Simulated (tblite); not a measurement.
**CH₅FGe: geometry relaxation (part 1 of 2)**

System: CH₅FGe.
Method: GFN2-xTB geometry optimisation, gas phase (tblite 0.8.0).

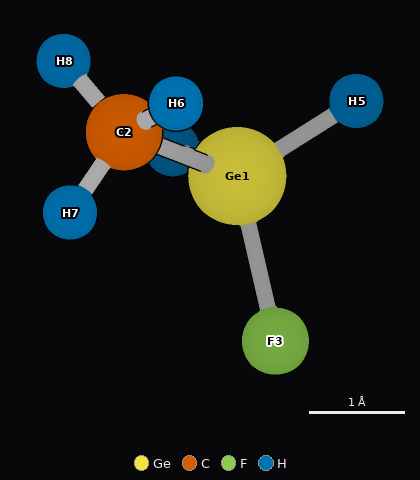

*The starting structure (ball-and-stick view, seen at a tilt; atoms are numbered from 1 in the order of the input). Sticks mark near contacts.*

Bond lengths as drawn: C–Ge 1.95 Å, C–H 1.02 to 1.05 Å, F–Ge 1.79 Å and Ge–H 1.49 to 1.50 Å.

**The input**
```
{"job": {"kind": "relax", "xc": "GFN2-xTB", "basis": "xTB"}, "charge": 0, "multiplicity": 1}
Ge     0.321819    -0.230132     0.306028
C     -1.605962     0.058371     0.348680
F      0.673160    -1.890601     0.865601
H      0.830326    -0.057709    -1.099108
H      0.994047     0.734932     1.213059
H     -1.879682     0.441424     1.258779
H     -2.081031    -0.860296     0.184939
H     -1.860752     0.706085    -0.411424
```

The first line tells a small driver script what to run in tblite; the rest is the geometry in Å.

Hardware: 1 CPU thread, shared host.

Launched with:
```bash
OMP_NUM_THREADS=1 python <driver script> task.json out
```

**The program's output**
```
step      E/eV     max force
  0    -309.47878    2.443
  1    -309.63039    0.823
  2    -309.65688    0.451
  3    -309.67901    0.414
  4    -309.69862    0.480
  5    -309.72124    0.510
  6    -309.73731    0.296
  7    -309.74483    0.250
  8    -309.74860    0.220
  9    -309.75143    0.189
 10    -309.75391    0.172
 11    -309.75582    0.174
 12    -309.75720    0.108
 13    -309.75835    0.126
 14    -309.75924    0.109
 15    -309.75975    0.068
 16    -309.76004    0.074
 17    -309.76034    0.090
 18    -309.76083    0.105
 19    -309.76152    0.111
 20    -309.76219    0.081
 21    -309.76261    0.056
 22    -309.76280    0.046
 23    -309.76293    0.036
 24    -309.76304    0.032
 25    -309.76311    0.020
 26    -309.76315    0.023
 27    -309.76319    0.026
 28    -309.76327    0.043
 29    -309.76343    0.075
 30    -309.76380    0.122
 31    -309.76453    0.172
 32    -309.76563    0.186
 33    -309.76720    0.145
 34    -309.76913    0.074
 35    -309.76983    0.095
 36    -309.77083    0.142
 37    -309.77192    0.148
 38    -309.77375    0.080
 39    -309.77438    0.050
 40    -309.77430    0.123
 41    -309.77477    0.033
 42    -309.77482    0.025
 43    -309.77497    0.037
 44    -309.77505    0.041
 45    -309.77515    0.025
 46    -309.77517    0.007
```

**Trajectory as extended XYZ (Å, eV, eV/Å), 47 frames, from step=0 to step=46**
```
8
Properties=species:S:1:pos:R:3:forces:R:3 step=0 energy=-309.47878
Ge    0.3218   -0.2301    0.3060   -0.0640  -0.0090  -0.1900
C    -1.6060    0.0584    0.3487    1.6650  -1.2060  -0.3330
F     0.6732   -1.8906    0.8656   -0.0200   0.5860  -0.2060
H     0.8303   -0.0577   -1.0991    0.2630  -0.3200  -0.0040
H     0.9940    0.7349    1.2131    0.4260  -0.0530   0.3100
H    -1.8797    0.4414    1.2588   -0.8000   0.8810   2.1330
H    -2.0810   -0.8603    0.1849   -0.8660  -1.2930  -0.1810
H    -1.8608    0.7061   -0.4114   -0.6040   1.4150  -1.5300
8
Properties=species:S:1:pos:R:3:forces:R:3 step=1 energy=-309.63039
Ge    0.3209   -0.2303    0.3033    0.3240   0.0550  -0.1280
C    -1.5822    0.0411    0.3439   -0.1000   0.1560   0.1260
F     0.6729   -1.8822    0.8627   -0.0060   0.5040  -0.1820
H     0.8341   -0.0623   -1.0992    0.2590  -0.3090  -0.0120
H     1.0001    0.7342    1.2175    0.3450  -0.1200   0.2220
H    -1.8911    0.4540    1.2893   -0.1960   0.0830   0.3320
H    -2.0934   -0.8788    0.1824   -0.4910  -0.6560  -0.0810
H    -1.8694    0.7263   -0.4333   -0.1350   0.2870  -0.2770
8
Properties=species:S:1:pos:R:3:forces:R:3 step=2 energy=-309.65688
Ge    0.3265   -0.2293    0.3008    0.1800   0.1570  -0.0700
C    -1.5817    0.0422    0.3457   -0.4500  -0.0300  -0.0020
F     0.6727   -1.8725    0.8592    0.0200   0.4000  -0.1500
H     0.8390   -0.0682   -1.0994    0.2670  -0.2920  -0.0440
H     1.0068    0.7320    1.2218    0.3220  -0.1380   0.1820
H    -1.8957    0.4567    1.2980   -0.1090  -0.0250   0.0690
H    -2.1032   -0.8921    0.1807   -0.1800  -0.1150   0.0100
H    -1.8726    0.7333   -0.4403   -0.0500   0.0430   0.0050
8
Properties=species:S:1:pos:R:3:forces:R:3 step=3 energy=-309.67901
Ge    0.3341   -0.2248    0.2974   -0.1180   0.2800  -0.0180
C    -1.5907    0.0404    0.3461   -0.4140  -0.0120  -0.0190
F     0.6732   -1.8563    0.8532    0.0600   0.2400  -0.0980
H     0.8489   -0.0792   -1.1006    0.2690  -0.2570  -0.0710
H     1.0192    0.7272    1.2292    0.2830  -0.1470   0.1290
H    -1.9020    0.4586    1.3074   -0.0420  -0.1360  -0.1910
H    -2.1143   -0.9039    0.1798   -0.0140   0.1850   0.0520
H    -1.8764    0.7401   -0.4459   -0.0240  -0.1520   0.2160
8
Properties=species:S:1:pos:R:3:forces:R:3 step=4 energy=-309.69862
Ge    0.3377   -0.2147    0.2938   -0.3270   0.3520   0.0000
C    -1.6047    0.0386    0.3464   -0.2160  -0.0130  -0.0280
F     0.6748   -1.8364    0.8457    0.0860   0.0840  -0.0420
H     0.8636   -0.0947   -1.1032    0.2390  -0.2080  -0.0540
H     1.0366    0.7198    1.2388    0.2260  -0.1460   0.0660
H    -1.9092    0.4581    1.3133   -0.0290  -0.1810  -0.3070
H    -2.1258   -0.9127    0.1797    0.0800   0.3480   0.0670
H    -1.8811    0.7441   -0.4479   -0.0590  -0.2350   0.2970
8
Properties=species:S:1:pos:R:3:forces:R:3 step=5 energy=-309.72124
Ge    0.3359   -0.1952    0.2890   -0.3880   0.3310  -0.0110
C    -1.6240    0.0365    0.3466    0.0680  -0.0080  -0.0280
F     0.6786   -1.8098    0.8354    0.0900  -0.0600   0.0150
H     0.8867   -0.1184   -1.1072    0.1610  -0.1300   0.0190
H     1.0629    0.7076    1.2521    0.1300  -0.1320  -0.0210
H    -1.9194    0.4544    1.3159   -0.0510  -0.1680  -0.2980
H    -2.1399   -0.9187    0.1807    0.1320   0.3920   0.0560
H    -1.8889    0.7457   -0.4458   -0.1430  -0.2250   0.2680
8
Properties=species:S:1:pos:R:3:forces:R:3 step=6 energy=-309.73731
Ge    0.3283   -0.1742    0.2846   -0.2290   0.1850  -0.0270
C    -1.6373    0.0351    0.3465    0.2550   0.0090  -0.0200
F     0.6832   -1.7896    0.8275    0.0580  -0.0910   0.0360
H     0.9078   -0.1395   -1.1096    0.0690  -0.0530   0.1030
H     1.0860    0.6955    1.2621    0.0370  -0.1070  -0.0900
H    -1.9288    0.4487    1.3131   -0.0860  -0.0980  -0.1530
H    -2.1491   -0.9173    0.1822    0.1180   0.2680   0.0200
H    -1.8982    0.7434   -0.4398   -0.2210  -0.1130   0.1310
8
Properties=species:S:1:pos:R:3:forces:R:3 step=7 energy=-309.74483
Ge    0.3212   -0.1622    0.2824   -0.0200   0.0290  -0.0260
C    -1.6386    0.0352    0.3462    0.2460   0.0410  -0.0120
F     0.6861   -1.7830    0.8249    0.0180  -0.0340   0.0230
H     0.9177   -0.1491   -1.1085    0.0180  -0.0150   0.1330
H     1.0961    0.6884    1.2644   -0.0040  -0.0800  -0.1050
H    -1.9341    0.4442    1.3085   -0.0970  -0.0320  -0.0070
H    -2.1504   -0.9114    0.1832    0.0790   0.0930  -0.0150
H    -1.9062    0.7400   -0.4345   -0.2400  -0.0020   0.0080
8
Properties=species:S:1:pos:R:3:forces:R:3 step=8 energy=-309.74860
Ge    0.3179   -0.1576    0.2813    0.1120  -0.0650  -0.0140
C    -1.6340    0.0364    0.3458    0.1200   0.0720  -0.0070
F     0.6875   -1.7826    0.8250   -0.0090   0.0190   0.0070
H     0.9209   -0.1520   -1.1053    0.0080  -0.0050   0.1140
H     1.0987    0.6846    1.2624   -0.0050  -0.0550  -0.0870
H    -1.9373    0.4416    1.3055   -0.0770   0.0010   0.0600
H    -2.1481   -0.9061    0.1834    0.0630  -0.0160  -0.0310
H    -1.9136    0.7379   -0.4316   -0.2110   0.0480  -0.0410
8
Properties=species:S:1:pos:R:3:forces:R:3 step=9 energy=-309.75143
Ge    0.3176   -0.1556    0.2804    0.1560  -0.1070   0.0030
C    -1.6288    0.0387    0.3453   -0.0370   0.0880  -0.0060
F     0.6883   -1.7821    0.8252   -0.0250   0.0400   0.0010
H     0.9233   -0.1541   -1.1008    0.0160  -0.0020   0.0650
H     1.1004    0.6808    1.2592    0.0100  -0.0240  -0.0550
H    -1.9410    0.4396    1.3043   -0.0390   0.0110   0.0710
H    -2.1449   -0.9022    0.1830    0.0740  -0.0650  -0.0360
H    -1.9229    0.7371   -0.4300   -0.1550   0.0600  -0.0440
8
Properties=species:S:1:pos:R:3:forces:R:3 step=10 energy=-309.75391
Ge    0.3198   -0.1547    0.2794    0.1070  -0.1010   0.0200
C    -1.6255    0.0422    0.3446   -0.1520   0.0800  -0.0080
F     0.6888   -1.7797    0.8250   -0.0320   0.0220   0.0070
H     0.9271   -0.1573   -1.0956    0.0320   0.0000   0.0010
H     1.1035    0.6762    1.2559    0.0300   0.0100  -0.0180
H    -1.9457    0.4378    1.3046    0.0070   0.0100   0.0510
H    -2.1410   -0.8999    0.1820    0.0970  -0.0720  -0.0320
H    -1.9351    0.7375   -0.4292   -0.0880   0.0520  -0.0210
8
Properties=species:S:1:pos:R:3:forces:R:3 step=11 energy=-309.75582
Ge    0.3229   -0.1546    0.2786    0.0020  -0.0520   0.0250
C    -1.6261    0.0463    0.3439   -0.1670   0.0480  -0.0100
F     0.6888   -1.7762    0.8245   -0.0320  -0.0230   0.0230
H     0.9322   -0.1612   -1.0916    0.0440   0.0030  -0.0490
H     1.1081    0.6720    1.2535    0.0440   0.0350   0.0090
H    -1.9500    0.4363    1.3060    0.0360   0.0060   0.0220
H    -2.1366   -0.8996    0.1806    0.1100  -0.0550  -0.0250
H    -1.9473    0.7390   -0.4290   -0.0370   0.0380   0.0050
8
Properties=species:S:1:pos:R:3:forces:R:3 step=12 energy=-309.75720
Ge    0.3249   -0.1550    0.2784   -0.0820   0.0080   0.0150
C    -1.6293    0.0500    0.3432   -0.1030   0.0110  -0.0090
F     0.6883   -1.7737    0.8245   -0.0320  -0.0620   0.0360
H     0.9370   -0.1643   -1.0897    0.0430   0.0040  -0.0640
H     1.1127    0.6695    1.2522    0.0440   0.0420   0.0180
H    -1.9528    0.4354    1.3078    0.0420   0.0020   0.0030
H    -2.1318   -0.9008    0.1790    0.1000  -0.0340  -0.0190
H    -1.9570    0.7411   -0.4288   -0.0120   0.0290   0.0190
8
Properties=species:S:1:pos:R:3:forces:R:3 step=13 energy=-309.75835
Ge    0.3251   -0.1555    0.2785   -0.1130   0.0550  -0.0030
C    -1.6336    0.0532    0.3425   -0.0130  -0.0200  -0.0080
F     0.6871   -1.7732    0.8253   -0.0370  -0.0730   0.0410
H     0.9414   -0.1665   -1.0893    0.0300   0.0030  -0.0500
H     1.1170    0.6684    1.2513    0.0330   0.0360   0.0130
H    -1.9541    0.4349    1.3094    0.0310  -0.0020  -0.0040
H    -2.1258   -0.9026    0.1774    0.0700  -0.0210  -0.0140
H    -1.9652    0.7435   -0.4285   -0.0020   0.0220   0.0250
8
Properties=species:S:1:pos:R:3:forces:R:3 step=14 energy=-309.75924
Ge    0.3235   -0.1556    0.2787   -0.0810   0.0710  -0.0190
C    -1.6370    0.0557    0.3418    0.0530  -0.0320  -0.0050
F     0.6852   -1.7749    0.8270   -0.0490  -0.0480   0.0330
H     0.9449   -0.1675   -1.0898    0.0110   0.0000  -0.0210
H     1.1203    0.6686    1.2504    0.0160   0.0210   0.0020
H    -1.9542    0.4345    1.3106    0.0160  -0.0070  -0.0050
H    -2.1192   -0.9045    0.1757    0.0320  -0.0180  -0.0110
H    -1.9715    0.7458   -0.4278    0.0020   0.0140   0.0260
8
Properties=species:S:1:pos:R:3:forces:R:3 step=15 energy=-309.75975
Ge    0.3213   -0.1549    0.2786   -0.0180   0.0530  -0.0220
C    -1.6380    0.0567    0.3413    0.0630  -0.0270  -0.0020
F     0.6829   -1.7774    0.8289   -0.0610  -0.0050   0.0180
H     0.9465   -0.1674   -1.0904   -0.0040  -0.0030   0.0020
H     1.1218    0.6695    1.2496    0.0020   0.0090  -0.0080
H    -1.9536    0.4341    1.3110    0.0060  -0.0140  -0.0020
H    -2.1143   -0.9058    0.1744    0.0070  -0.0190  -0.0090
H    -1.9749    0.7473   -0.4269    0.0050   0.0070   0.0240
8
Properties=species:S:1:pos:R:3:forces:R:3 step=16 energy=-309.76004
Ge    0.3200   -0.1538    0.2782    0.0320   0.0240  -0.0160
C    -1.6374    0.0568    0.3410    0.0390  -0.0160   0.0000
F     0.6805   -1.7790    0.8303   -0.0680   0.0290   0.0060
H     0.9470   -0.1672   -1.0908   -0.0090  -0.0050   0.0100
H     1.1224    0.6703    1.2490   -0.0040   0.0040  -0.0120
H    -1.9529    0.4337    1.3110    0.0040  -0.0200  -0.0010
H    -2.1115   -0.9067    0.1736   -0.0010  -0.0170  -0.0090
H    -1.9762    0.7480   -0.4258    0.0080   0.0010   0.0210
8
Properties=species:S:1:pos:R:3:forces:R:3 step=17 energy=-309.76034
Ge    0.3192   -0.1521    0.2775    0.0660  -0.0060  -0.0060
C    -1.6361    0.0564    0.3407    0.0040  -0.0050   0.0030
F     0.6769   -1.7798    0.8317   -0.0700   0.0560  -0.0040
H     0.9474   -0.1672   -1.0909   -0.0100  -0.0060   0.0100
H     1.1229    0.6710    1.2482   -0.0060   0.0020  -0.0130
H    -1.9523    0.4328    1.3110    0.0060  -0.0280   0.0000
H    -2.1090   -0.9078    0.1727   -0.0010  -0.0090  -0.0070
H    -1.9772    0.7487   -0.4244    0.0110  -0.0060   0.0170
8
Properties=species:S:1:pos:R:3:forces:R:3 step=18 energy=-309.76083
Ge    0.3192   -0.1490    0.2761    0.0890  -0.0430   0.0100
C    -1.6342    0.0557    0.3403   -0.0390   0.0100   0.0050
F     0.6693   -1.7794    0.8338   -0.0650   0.0810  -0.0140
H     0.9484   -0.1678   -1.0911   -0.0070  -0.0060   0.0030
H     1.1243    0.6721    1.2469   -0.0050   0.0040  -0.0110
H    -1.9513    0.4306    1.3111    0.0100  -0.0380   0.0030
H    -2.1048   -0.9100    0.1711    0.0030   0.0080  -0.0060
H    -1.9791    0.7498   -0.4216    0.0150  -0.0150   0.0080
8
Properties=species:S:1:pos:R:3:forces:R:3 step=19 energy=-309.76152
Ge    0.3204   -0.1445    0.2741    0.0800  -0.0710   0.0270
C    -1.6320    0.0547    0.3397   -0.0680   0.0240   0.0060
F     0.6566   -1.7770    0.8366   -0.0490   0.0870  -0.0180
H     0.9504   -0.1694   -1.0914    0.0000  -0.0060  -0.0090
H     1.1272    0.6736    1.2449   -0.0010   0.0090  -0.0070
H    -1.9499    0.4265    1.3115    0.0130  -0.0500   0.0110
H    -2.0985   -0.9133    0.1683    0.0080   0.0310  -0.0040
H    -1.9823    0.7515   -0.4172    0.0170  -0.0250  -0.0060
8
Properties=species:S:1:pos:R:3:forces:R:3 step=20 energy=-309.76219
Ge    0.3226   -0.1405    0.2723    0.0340  -0.0670   0.0300
C    -1.6307    0.0540    0.3392   -0.0580   0.0290   0.0060
F     0.6424   -1.7725    0.8392   -0.0240   0.0620  -0.0110
H     0.9532   -0.1718   -1.0918    0.0060  -0.0050  -0.0190
H     1.1309    0.6751    1.2428    0.0050   0.0150  -0.0020
H    -1.9486    0.4211    1.3125    0.0130  -0.0550   0.0210
H    -2.0920   -0.9165    0.1653    0.0090   0.0470  -0.0040
H    -1.9860    0.7531   -0.4129    0.0140  -0.0260  -0.0210
8
Properties=species:S:1:pos:R:3:forces:R:3 step=21 energy=-309.76261
Ge    0.3245   -0.1390    0.2716   -0.0130  -0.0310   0.0170
C    -1.6306    0.0541    0.3389   -0.0190   0.0230   0.0060
F     0.6334   -1.7684    0.8405   -0.0030   0.0180   0.0030
H     0.9553   -0.1736   -1.0924    0.0080  -0.0050  -0.0180
H     1.1335    0.6761    1.2416    0.0070   0.0160  -0.0010
H    -1.9479    0.4169    1.3138    0.0080  -0.0480   0.0280
H    -2.0880   -0.9177    0.1633    0.0030   0.0430  -0.0070
H    -1.9883    0.7537   -0.4108    0.0090  -0.0170  -0.0280
8
Properties=species:S:1:pos:R:3:forces:R:3 step=22 energy=-309.76280
Ge    0.3251   -0.1392    0.2717   -0.0300   0.0040   0.0010
C    -1.6309    0.0547    0.3390    0.0090   0.0140   0.0040
F     0.6301   -1.7665    0.8410    0.0070  -0.0120   0.0140
H     0.9562   -0.1743   -1.0928    0.0040  -0.0050  -0.0100
H     1.1345    0.6767    1.2411    0.0060   0.0140  -0.0030
H    -1.9475    0.4144    1.3149    0.0030  -0.0360   0.0290
H    -2.0865   -0.9172    0.1625   -0.0050   0.0270  -0.0100
H    -1.9891    0.7536   -0.4107    0.0050  -0.0050  -0.0260
8
Properties=species:S:1:pos:R:3:forces:R:3 step=23 energy=-309.76293
Ge    0.3250   -0.1396    0.2719   -0.0250   0.0240  -0.0100
C    -1.6310    0.0555    0.3391    0.0200   0.0060   0.0020
F     0.6285   -1.7658    0.8416    0.0110  -0.0250   0.0180
H     0.9566   -0.1746   -1.0932    0.0000  -0.0060  -0.0010
H     1.1350    0.6774    1.2406    0.0030   0.0090  -0.0060
H    -1.9472    0.4122    1.3161   -0.0010  -0.0240   0.0250
H    -2.0857   -0.9163    0.1618   -0.0110   0.0120  -0.0120
H    -1.9894    0.7533   -0.4112    0.0030   0.0040  -0.0170
8
Properties=species:S:1:pos:R:3:forces:R:3 step=24 energy=-309.76304
Ge    0.3246   -0.1396    0.2719   -0.0070   0.0280  -0.0140
C    -1.6307    0.0563    0.3392    0.0160  -0.0010   0.0000
F     0.6269   -1.7657    0.8426    0.0120  -0.0230   0.0180
H     0.9568   -0.1749   -1.0937   -0.0040  -0.0070   0.0070
H     1.1354    0.6784    1.2400   -0.0010   0.0040  -0.0090
H    -1.9467    0.4097    1.3176   -0.0040  -0.0120   0.0150
H    -2.0849   -0.9152    0.1609   -0.0140  -0.0020  -0.0140
H    -1.9894    0.7532   -0.4119    0.0030   0.0130  -0.0030
```

The GFN2-xTB geometry optimisation behind this (8 atoms in its input) needed 0.56 s (wall time) on one thread of Arm Neoverse V1. The machine was shared with other jobs, which can slow a run.
